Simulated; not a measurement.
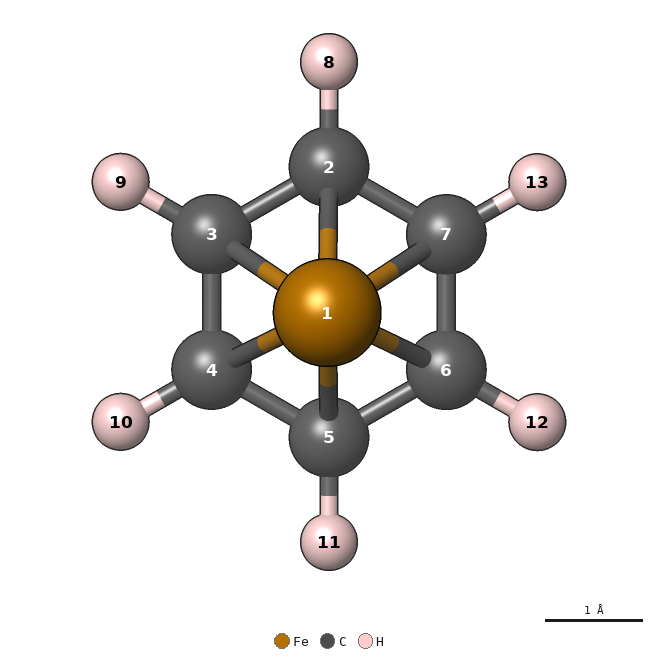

Simulated data, not a measurement (program: the program).

Orthographic view with a scale bar. Charge +1, quartet. Geometry: a fixed input geometry, not necessarily a minimum. Other spin states may lie lower.

Write Cartesian coordinates in Å in the frame of the picture: x to the right, y up, z towards the viewer, origin at the mean of the atomic positions.

```xyz
13
C6H6Fe
Fe  -0.02  -0.10   1.46
C    0.00   1.41  -0.02
C   -1.21   0.71  -0.09
C   -1.21  -0.69  -0.18
C    0.00  -1.39  -0.22
C    1.21  -0.69  -0.16
C    1.21   0.71  -0.06
H    0.00   2.49   0.05
H   -2.15   1.25  -0.06
H   -2.15  -1.23  -0.23
H    0.00  -2.47  -0.29
H    2.15  -1.23  -0.18
H    2.15   1.25  -0.01
```
